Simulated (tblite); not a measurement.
## C7H16OSi: saddle-point search

System: C7H16OSi.
Method: GFN2-xTB saddle search (eigenvector following) and harmonic vibrations, gas phase (tblite 0.8.0).

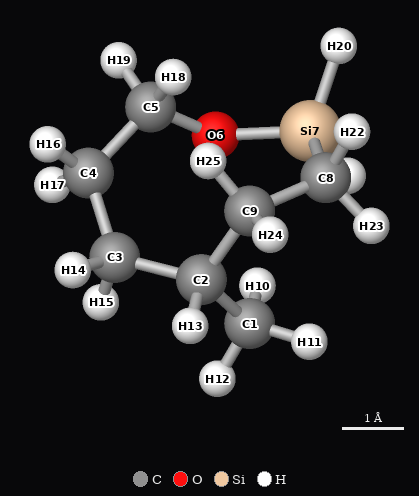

*The input geometry (ball-and-stick view, seen at a tilt; atoms are numbered from 1 in the order of the input).*

Bond lengths as drawn: C–C 1.53 to 1.55 Å, C–H 1.08 to 1.10 Å, C–O 1.40 Å, C–Si 1.91 Å, H–Si 1.46 to 1.47 Å and O–Si 1.62 Å.

Input file:
```
{"job": {"xc": "GFN2-xTB", "basis": "xTB", "kind": "saddle"}, "charge": 0, "multiplicity": 1}
C      1.749675    -0.234358    -1.060493
C      1.256301    -0.555232     0.351272
C      0.307234    -1.782568     0.333732
C     -1.243855    -1.718091     0.326378
C     -2.001322    -0.414553     0.060829
O     -1.533473     0.291681    -1.050202
Si    -0.940479     1.800814    -0.985443
C      0.431635     1.949724     0.337895
C      0.770703     0.682827     1.138986
H      0.930015     0.011971    -1.725130
H      2.453348     0.594807    -1.040603
H      2.271140    -1.099828    -1.467822
H      2.141031    -0.919636     0.889729
H      0.565427    -2.391957     1.203570
H      0.604677    -2.363771    -0.541169
H     -1.610724    -2.065440     1.296044
H     -1.582437    -2.442679    -0.416453
H     -1.991932     0.220185     0.951288
H     -3.050671    -0.676676    -0.133169
H     -1.999272     2.763724    -0.642949
H     -0.494628     1.949913    -2.363537
H      0.142829     2.711562     1.066823
H      1.344637     2.328729    -0.121736
H      1.564622     0.961200     1.840690
H     -0.084481     0.397651     1.751473
```

The first line tells a small driver script what to run in tblite; the rest is the geometry in Å.

Command:
```bash
OMP_NUM_THREADS=1 python <driver script> task.json out
```

Output:
```
step      E/eV     max force
  0    -788.52861   0.0440
  1    -788.52691   0.0370
  2    -788.52699   0.0030
lowest wavenumbers (cm-1): -183.4 94.9 125.8 198.7 213.0 234.0
```

Trajectory as extended XYZ (Å, eV, eV/Å), 3 frames, from step=0 to step=2:
```
25
Properties=species:S:1:pos:R:3:forces:R:3 step=0 energy=-788.52861
C     1.7497   -0.2344   -1.0605    0.0400  -0.0030   0.0180
C     1.2563   -0.5552    0.3513   -0.0210   0.0050  -0.0110
C     0.3072   -1.7826    0.3337    0.0070  -0.0040   0.0110
C    -1.2439   -1.7181    0.3264   -0.0020   0.0060   0.0010
C    -2.0013   -0.4146    0.0608    0.0020  -0.0030  -0.0070
O    -1.5335    0.2917   -1.0502   -0.0020  -0.0020   0.0020
Si   -0.9405    1.8008   -0.9854    0.0020   0.0060   0.0000
C     0.4316    1.9497    0.3379   -0.0080  -0.0020  -0.0010
C     0.7707    0.6828    1.1390    0.0220   0.0020   0.0020
H     0.9300    0.0120   -1.7251   -0.0270   0.0010  -0.0120
H     2.4533    0.5948   -1.0406   -0.0190  -0.0110  -0.0070
H     2.2711   -1.0998   -1.4678   -0.0120   0.0070   0.0020
H     2.1410   -0.9196    0.8897    0.0120  -0.0030   0.0040
H     0.5654   -2.3920    1.2036   -0.0050   0.0060   0.0100
H     0.6047   -2.3638   -0.5412    0.0040  -0.0070   0.0110
H    -1.6107   -2.0654    1.2960    0.0000  -0.0050  -0.0130
H    -1.5824   -2.4427   -0.4165    0.0070   0.0030  -0.0120
H    -1.9919    0.2202    0.9513    0.0040   0.0000   0.0010
H    -3.0507   -0.6767   -0.1332    0.0010   0.0010   0.0010
H    -1.9993    2.7637   -0.6429    0.0010   0.0010   0.0040
H    -0.4946    1.9499   -2.3635    0.0010   0.0050  -0.0010
H     0.1428    2.7116    1.0668   -0.0010  -0.0060   0.0020
H     1.3446    2.3287   -0.1217    0.0010  -0.0020   0.0000
H     1.5646    0.9612    1.8407   -0.0040   0.0010  -0.0100
H    -0.0845    0.3977    1.7515   -0.0050   0.0000   0.0070
25
Properties=species:S:1:pos:R:3:forces:R:3 step=1 energy=-788.52691
C     1.7539   -0.2308   -1.0582    0.0010   0.0000  -0.0010
C     1.2575   -0.5580    0.3511   -0.0010  -0.0040  -0.0020
C     0.3058   -1.7831    0.3168   -0.0060  -0.0190  -0.0010
C    -1.2442   -1.7101    0.3497   -0.0030  -0.0210   0.0050
C    -2.0011   -0.4119    0.0516    0.0000  -0.0080   0.0030
O    -1.5216    0.2833   -1.0618    0.0000  -0.0020   0.0050
Si   -0.9341    1.7952   -0.9918    0.0010   0.0000   0.0000
C     0.4257    1.9448    0.3441    0.0000   0.0020   0.0000
C     0.7698    0.6768    1.1417    0.0000   0.0000   0.0000
H     0.9310    0.0040   -1.7246    0.0020   0.0000   0.0010
H     2.4456    0.6075   -1.0385   -0.0020  -0.0020   0.0000
H     2.2858   -1.0901   -1.4642   -0.0010   0.0020   0.0010
H     2.1404   -0.9249    0.8916    0.0000   0.0000   0.0000
H     0.5781   -2.4218    1.1621   -0.0090   0.0140  -0.0180
H     0.5804   -2.3385   -0.5828   -0.0100   0.0120   0.0230
H    -1.5896   -2.0188    1.3409    0.0140   0.0080  -0.0320
H    -1.6007   -2.4636   -0.3571    0.0130   0.0250   0.0240
H    -2.0029    0.2349    0.9338    0.0000  -0.0040  -0.0040
H    -3.0478   -0.6774   -0.1511    0.0020   0.0000   0.0000
H    -1.9987    2.7534   -0.6536    0.0000   0.0000   0.0000
H    -0.4786    1.9511   -2.3659    0.0000   0.0000   0.0010
H     0.1256    2.6998    1.0756    0.0010  -0.0020  -0.0020
H     1.3393    2.3334   -0.1064   -0.0020  -0.0010   0.0010
H     1.5642    0.9567    1.8417    0.0000   0.0000   0.0000
H    -0.0838    0.3880    1.7554    0.0000   0.0000   0.0000
25
Properties=species:S:1:pos:R:3:forces:R:3 step=2 energy=-788.52699
C     1.7558   -0.2305   -1.0573    0.0000   0.0000   0.0010
C     1.2576   -0.5583    0.3512    0.0000  -0.0010   0.0000
C     0.3050   -1.7826    0.3151    0.0000  -0.0020   0.0000
C    -1.2442   -1.7094    0.3506    0.0010  -0.0010  -0.0010
C    -2.0020   -0.4122    0.0526    0.0000   0.0000   0.0000
O    -1.5228    0.2828   -1.0609    0.0000   0.0000   0.0000
Si   -0.9346    1.7944   -0.9920    0.0000   0.0000   0.0000
C     0.4252    1.9444    0.3436    0.0000   0.0000   0.0000
C     0.7698    0.6767    1.1415    0.0000   0.0000   0.0000
H     0.9340    0.0059   -1.7244   -0.0010   0.0000   0.0000
H     2.4483    0.6069   -1.0362    0.0000   0.0000   0.0000
H     2.2872   -1.0900   -1.4635    0.0000   0.0000   0.0000
H     2.1395   -0.9258    0.8926    0.0000   0.0000   0.0000
H     0.5777   -2.4231    1.1580   -0.0010   0.0010  -0.0020
H     0.5775   -2.3358   -0.5856   -0.0010   0.0020   0.0020
H    -1.5874   -2.0178    1.3415    0.0010   0.0010   0.0000
H    -1.6010   -2.4624   -0.3548    0.0000  -0.0010   0.0010
H    -2.0040    0.2349    0.9345    0.0000   0.0000   0.0000
H    -3.0485   -0.6783   -0.1500    0.0000   0.0000   0.0000
H    -1.9986    2.7534   -0.6547    0.0000   0.0000   0.0000
H    -0.4790    1.9490   -2.3662    0.0000   0.0000   0.0000
H     0.1250    2.6994    1.0749    0.0000   0.0000   0.0000
H     1.3387    2.3332   -0.1070    0.0000   0.0000   0.0000
H     1.5644    0.9570    1.8411    0.0000   0.0000   0.0000
H    -0.0835    0.3880    1.7555    0.0000   0.0000   0.0000
```

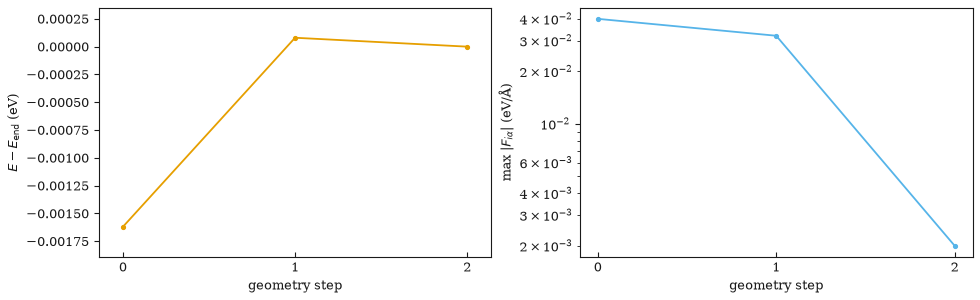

*Progress of the saddle-point search, step by step (steps are counted from 0).*

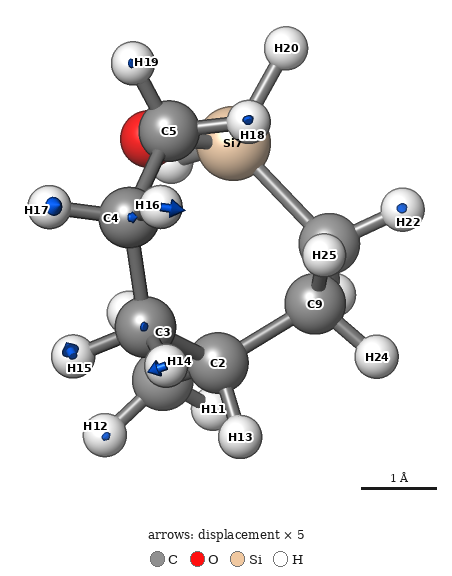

*The starting structure with the displacements as blue arrows, magnified 5 times (ball-and-stick view, seen at a tilt). The two geometries are laid on each other by the best rigid fit.*

Over 2 geometry steps the energy rises by 0.002 eV. The largest force component goes from 0.04 to 0.002 eV/Å. H16 moves most after the best rigid fit: 0.070 Å. Largest moves by element: H 0.070 Å, C 0.026 Å, O 0.018 Å, Si 0.011 Å. (Atoms are counted from 1 in the order of the input.)

Summary:

| quantity | value |
| --- | --- |
| outcome | converged |
| total energy | −788.5270 eV |
| point group | C1 |
| hardware | 1 CPU thread, shared host |
| wall time | 9.6 s |
| peak memory | 0.2 GiB |

Hardware: one thread of Arm Neoverse N1. The machine was shared with other jobs.
